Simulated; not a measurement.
## Electronic structure of C$_{4}$H$_{4}$Si in real space

Input

```
crystal:
  periodic: [false, false, false]
  atoms:
    - { symbol: C, position_ang: [2.0706, -0.1174, 1.7374] }
    - { symbol: C, position_ang: [1.2766, -0.3255, 0.8136] }
    - { symbol: Si, position_ang: [0.0877, -0.7096, -0.6215] }
    - { symbol: C, position_ang: [-1.2525, 0.4914, -0.6788] }
    - { symbol: C, position_ang: [-2.2506, 1.2375, -0.7348] }
    - { symbol: H, position_ang: [2.6789, 0.1671, 2.5335] }
    - { symbol: H, position_ang: [0.8976, -0.6485, -1.8844] }
    - { symbol: H, position_ang: [-0.3503, -2.0823, -0.4718] }
    - { symbol: H, position_ang: [-3.0696, 1.9409, -0.7103] }
basis:
  gaussian: { orbitals: def2-SVP }
hamiltonian:
  xc: pbe0
  dispersion: d4
relax:
  f_tol: 0.02
  max_steps: 50
output:
  orbitals: {}
```

Command:

```sh
dft run input.yaml --threads 2 --pin off --max-ram 3072MiB --backend cpu --events-out ev --progress --plain --runs-dir out
```

The fields are those of the run's last geometry, not of the input's.

Level of theory: RKS PBE0-D4/def2-SVP.

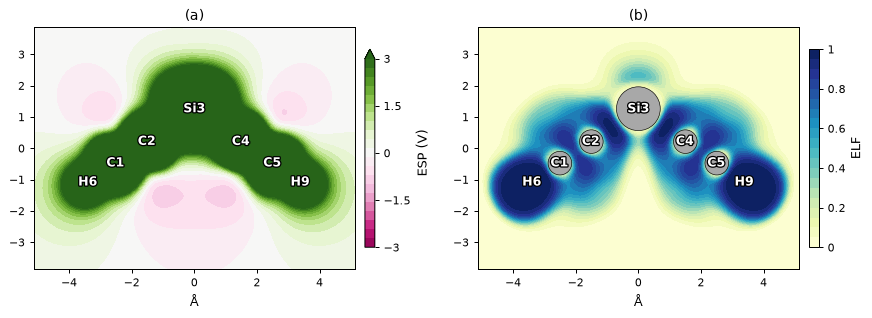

Figure 1. (a) electrostatic potential; (b) ELF on the plane of atoms C2, Si3 and C4. Grey discs cover the atomic cores in the ELF map.

### What do the fields say about this system?

- The plane passes through C, Si and H nuclei.
- C–C (1.22 Å): the ELF peaks at about 0.85 between the atoms; a multiple bond.
- C–Si (1.83 Å): the ELF peaks at about 0.95 between the atoms (a shared electron pair).
- C–H (1.08 Å): the ELF climbs to about 1 towards the hydrogen, as it does in any bond to H (an ordinary covalent bond to hydrogen).
- In this plane, outside the dense part of the molecule, the potential is most negative (−0.9 V) near C2 and C4.

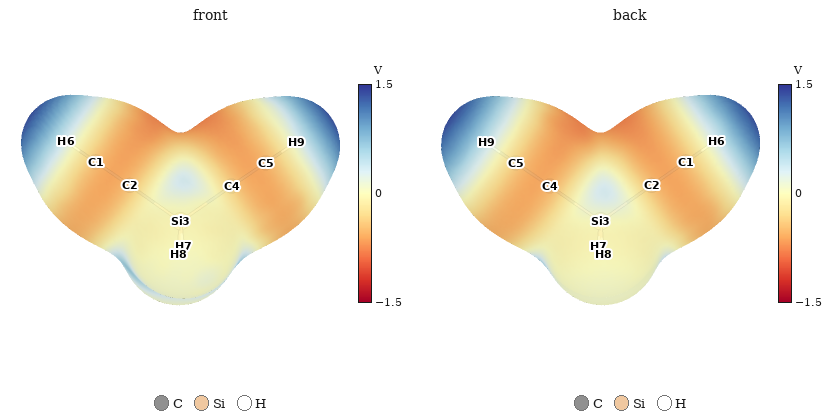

Figure 2. The molecular electrostatic potential painted on the density surface at 0.001 e/bohr³, seen from the front and from behind; red is negative and blue positive.

### Where is the surface potential most negative and most positive?

The most negative region (about −0.8 V, or −18 kcal/mol for a unit charge) lies over C1, C2, C4 and C5, the most positive (about +1.3 V, or +30 kcal/mol for a unit charge) over H6 and H9.

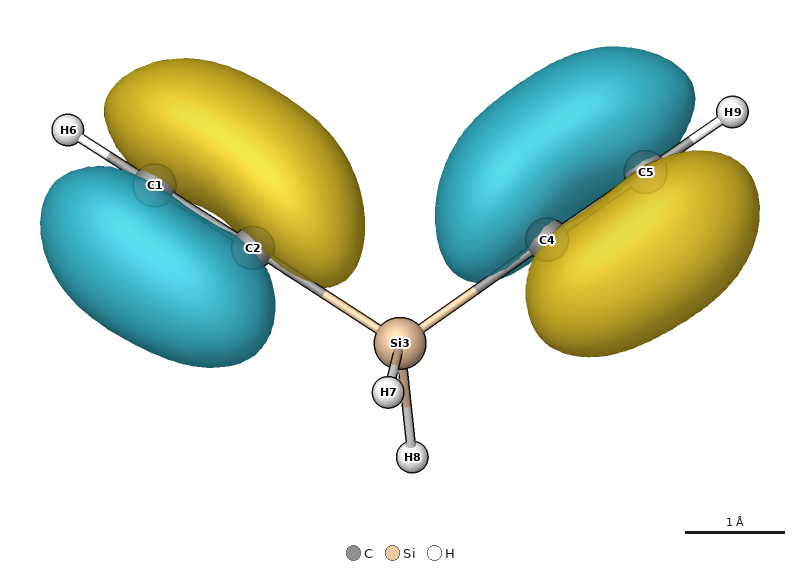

Figure 3. The HOMO−1 at ±0.1 Å⁻³ᐟ² (yellow and cyan are the two phases), seen at a tilt.

### Describe this orbital and give its energy.

Its weight (Hirshfeld) is mainly on C1 (about 25 %), C5 (about 25 %), C4 (about 25 %) and C2 (about 25 %). Its energy is −8.22 eV.

The PBE0-D4/def2-SVP relaxation behind this (9 atoms in its input) needed 6.8 s of wall time on 2 threads of Intel Xeon Platinum 8488C (Sapphire Rapids), with a peak memory of 0.2 GiB. The host was shared with other jobs. The program was a development build.
